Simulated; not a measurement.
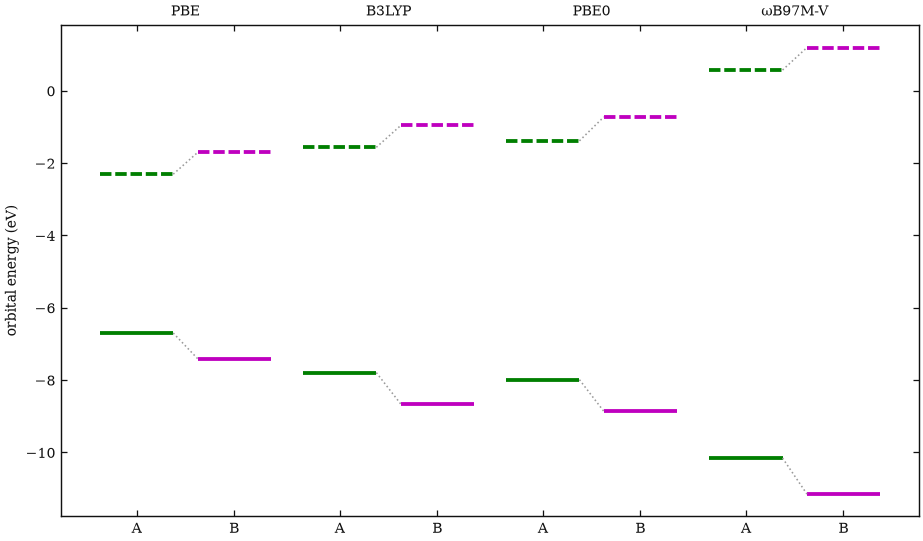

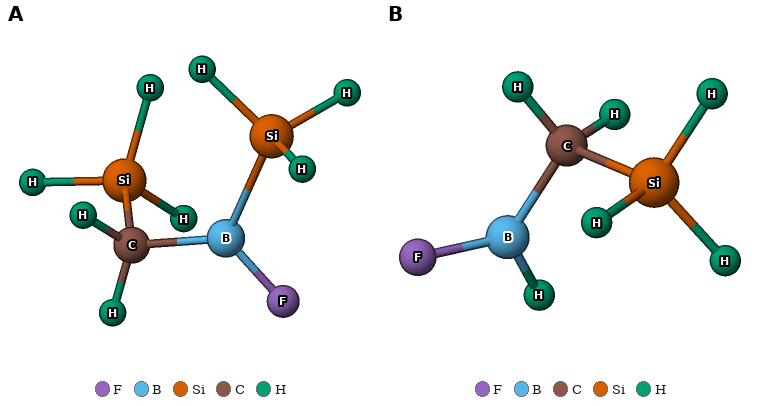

One change: A, CH₈BFSi₂ (SMILES FB([SiH3])C[SiH3]), becomes B, CH₆BFSi (SMILES FBC[SiH3]). SiH₃ on B is replaced by H. HOMO (solid) and LUMO (dashed) computed in def2-TZVPP at PBE0-D4/def2-TZVP geometries, both minima by their frequencies, gas phase. Empty levels above zero depend strongly on the basis.

### What does the change do to HOMO and LUMO?

PBE: the HOMO falls by 0.71 eV, the LUMO rises by 0.60 eV, and the separation goes from 4.39 to 5.70 eV. B3LYP: the HOMO falls by 0.87 eV, the LUMO rises by 0.60 eV, and the separation goes from 6.23 to 7.70 eV. PBE0: the HOMO falls by 0.87 eV, the LUMO rises by 0.66 eV, and the separation goes from 6.61 to 8.14 eV. ωB97M-V: the HOMO falls by 0.99 eV, the LUMO rises by 0.62 eV, and the separation goes from 10.73 to 12.35 eV.

### Do the functionals agree on the effect?

They agree on the direction for both levels; the HOMO shift lies between −0.99 and −0.71 eV and the LUMO shift between 0.60 and 0.66 eV, while the separations themselves differ by up to 6.6 eV between functionals.

Note: one conformer of each flexible molecule.
